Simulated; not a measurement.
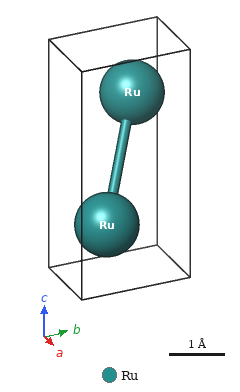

Crystalline Ru (built on the hcp type) (coarse preliminary run), before the relaxation. The picture is a ball-and-stick view of the cell of the calculation, seen slightly off an axis.

These are results of DFT PBE, scalar-relativistic, plane waves, PAW, not measurements.

Input
```yaml
crystal:
  lattice:
    - [2.7, 0.0, 0.0]
    - [-1.35, 2.3382685902, 0.0]
    - [0.0, 0.0, 4.2768]
  atoms:
    - { symbol: Ru, position: [0.3333333333, 0.6666666667, 0.75] }
    - { symbol: Ru, position: [0.6666666667, 0.3333333333, 0.25] }
basis:
  ecutwfc: 600
  ecutrho_ratio: 5
kpoints:
  mp_grid: { grid: [8, 8, 6] }
hamiltonian:
  xc: pbe
scf:
  occupations: { method: gaussian, width: 0.05 }
output:
  forces: true
  stress: true
  eigenvalues: true
relax:
  f_tol: 0.03
  max_steps: 60
  cell: { stress_tol: 0.3 }
```

> What does the optimiser find from here?

After 1 accepted move (3 points after the start) the energy has fallen by 9.6 meV per cell of the calculation. All forces vanish by symmetry, so only the cell relaxes. The pressure goes from 6.06 to −0.05 GPa. The line search rejected the trial step at point 1 of the run. The SCF was repeated once at an unchanged geometry on a basis and grid sized afresh for the cell, which shifted the energy by less than 0.05 meV per cell of the calculation at most. The atoms keep their places relative to the cell (all moves are under 0.005 Å). Cell: a = b 2.700 → 2.719 Å (+0.7 %), c 4.277 → 4.296 Å (+0.5 %). Volume +1.9 %. Among the contacts that change: Ru1–Ru1 2.700 → 2.719 Å, Ru1–Ru2 2.646 → 2.661 Å. The space group stays P6_3/mmc (No. 194). The run took roughly 6 core-seconds on a shared host.

Final geometry:

```
CELL_PARAMETERS angstrom
2.71939 0.00000 0.00000
-1.35970 2.35506 0.00000
0.00000 0.00000 4.29606
ATOMIC_POSITIONS crystal
Ru 0.33333 0.66667 0.75000
Ru 0.66667 0.33333 0.25000
```
